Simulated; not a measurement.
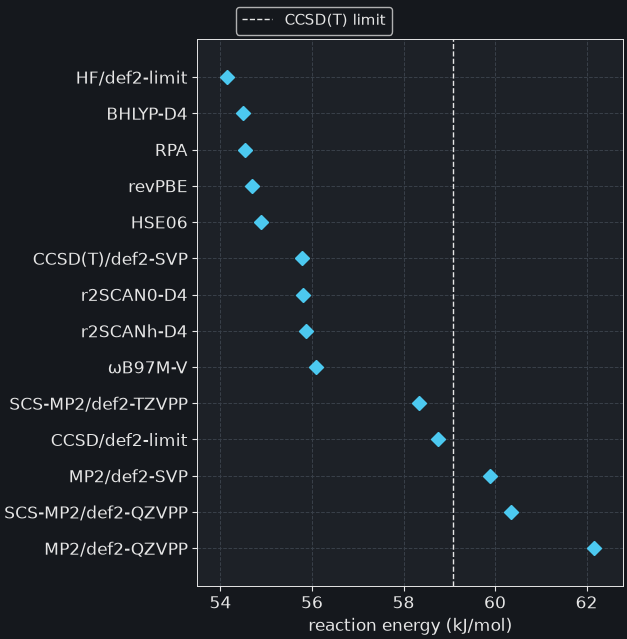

Electronic reaction energy of SnH₂O₂ ([OH][Sn][OH]) [singlet] + CH₆FNSi (NC[SiH2]F) → SnNH₃O ([NH2][Sn][OH]) [singlet] + CH₅FOSi (OC[SiH2]F) (SMILES in brackets) at several levels (functionals in def2-TZVPP unless a basis is named), isolated molecules at PBE0-D4 triple-zeta geometries, minima by their frequencies, no zero-point or thermal terms. The line is frozen-core CCSD(T) at the basis limit (MP2 extrapolated from triple and quadruple zeta, plus CCSD(T) less MP2 in a smaller set). RPA holds a correlation term that converges slowly with the basis, so part of the distance to the limit is basis error. No dispersion term is added to revPBE and HSE06. The distance of CCSD(T)/def2-SVP, SCS-MP2/def2-TZVPP, MP2/def2-SVP, SCS-MP2/def2-QZVPP and MP2/def2-QZVPP to the limit includes basis error. Core potentials past Kr.

What range do the values span, the line included?

Answer. From 54.1 kJ/mol (HF/def2-limit) to 62.2 kJ/mol (MP2/def2-QZVPP).

What do zero-point energy and temperature add?

Answer. Zero-point change −3.7 kJ/mol; at 298.15 K and 1 bar the CCSD(T) limit plus thermal terms gives an enthalpy of reaction of 56.4 and a free energy of 54.6 kJ/mol (harmonic PBE0-D4 modes, ideal gas).

Known limits of this run: outer-core shells are correlated without core-valence functions, which makes the correlated values less sure; spin-orbit coupling is left out, and with Sn it can shift these values; one conformer of each flexible molecule.
